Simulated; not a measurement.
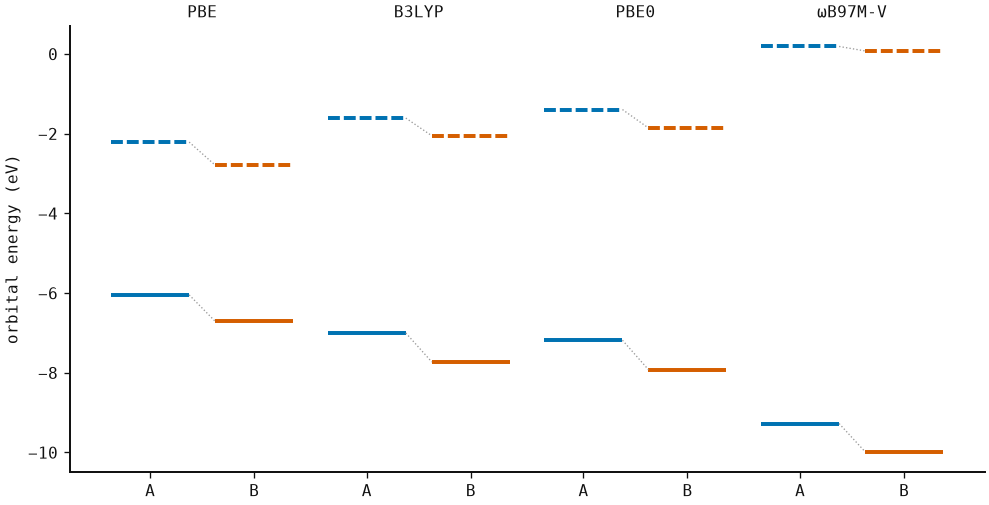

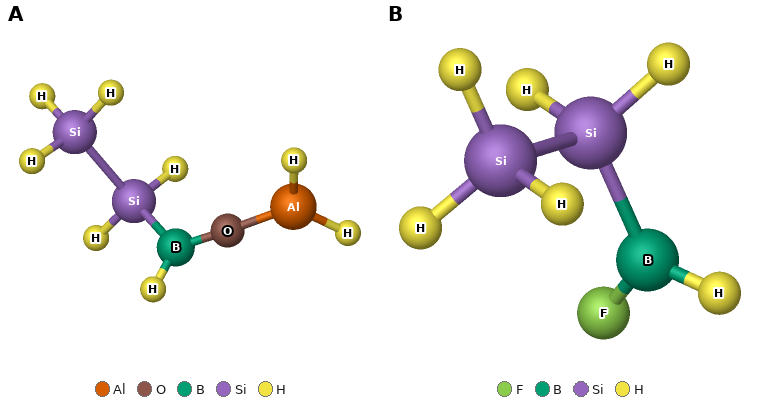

One change: A, AlBSi₂H₈O (SMILES [AlH2][O]B[SiH2][SiH3]), becomes B, BSi₂H₆F (SMILES FB[SiH2][SiH3]). AlH₂O (bound through O) on B is replaced by F. HOMO (solid) and LUMO (dashed) computed in def2-TZVPP at PBE0-D4/def2-TZVP geometries, both minima by their frequencies, gas phase. Empty levels above zero depend strongly on the basis.

What does the change do to HOMO and LUMO?

Answer. PBE: the HOMO falls by 0.66 eV, the LUMO falls by 0.58 eV, and the separation goes from 3.83 to 3.92 eV. B3LYP: the HOMO falls by 0.73 eV, the LUMO falls by 0.44 eV, and the separation goes from 5.39 to 5.68 eV. PBE0: the HOMO falls by 0.74 eV, the LUMO falls by 0.46 eV, and the separation goes from 5.79 to 6.07 eV. ωB97M-V: the HOMO falls by 0.71 eV, the LUMO falls by 0.11 eV, and the separation goes from 9.46 to 10.06 eV.

Do the functionals agree on the effect?

Answer. They agree on the direction for both levels; the HOMO shift lies between −0.74 and −0.66 eV and the LUMO shift between −0.58 and −0.11 eV, while the separations themselves differ by up to 6.1 eV between functionals.

Caveats: one conformer of each flexible molecule.
